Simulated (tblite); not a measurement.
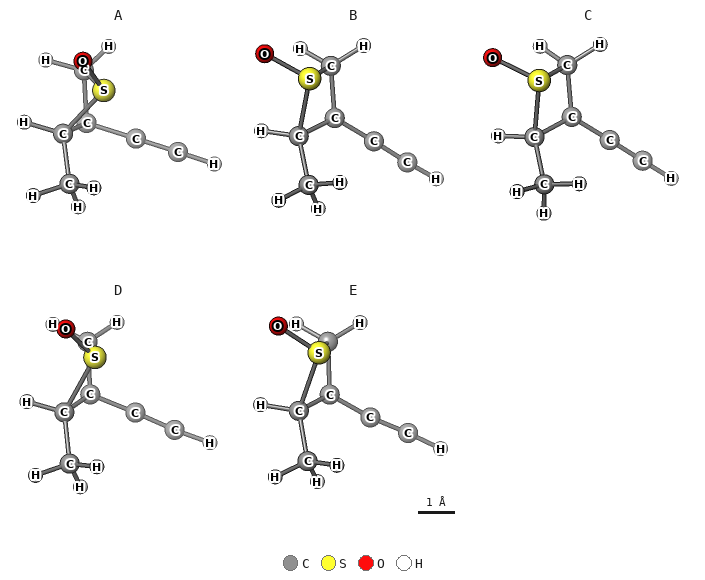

5 geometries from one relaxation of C6H7OS (multiplicity 2), in shuffled order. A ball-and-stick model, seen at a tilt.

These are results of GFN2-xTB geometry optimisation, gas phase (tblite 0.8.0), not measurements. 

### Order the frames from highest to lowest energy.

A, D, E, B, C. They are steps 0, 17, 23, 34, 99, at +1.472 eV, +0.397 eV, +0.195 eV, +0.068 eV relative to the last. The largest move after the best rigid fit is that of the O atom, 1.81 Å. Largest moves by element: O 1.81 Å, H 1.17 Å, S 1.07 Å, C 0.67 Å. Among the contacts that change: C–S 2.618 → 3.597 Å, C–S 1.808 → 1.905 Å, C–C 1.446 → 1.362 Å, C–S 1.818 → 1.885 Å. Bond angles that change, for instance: C–C–C 109.8° → 127.6°, C–C–C 111.2° → 127.8°, C–C–C 86.2° → 101.1°. Groups turn about C–C by about 55°. Over 99 geometry steps the energy falls by 1.472 eV.

Time and hardware: the GFN2-xTB geometry optimisation behind this (15 atoms in its input) took 0.66 s (wall time) on one thread of Arm Neoverse V1, with a peak memory of 0.18 GiB. The host was shared, so the time is rough.
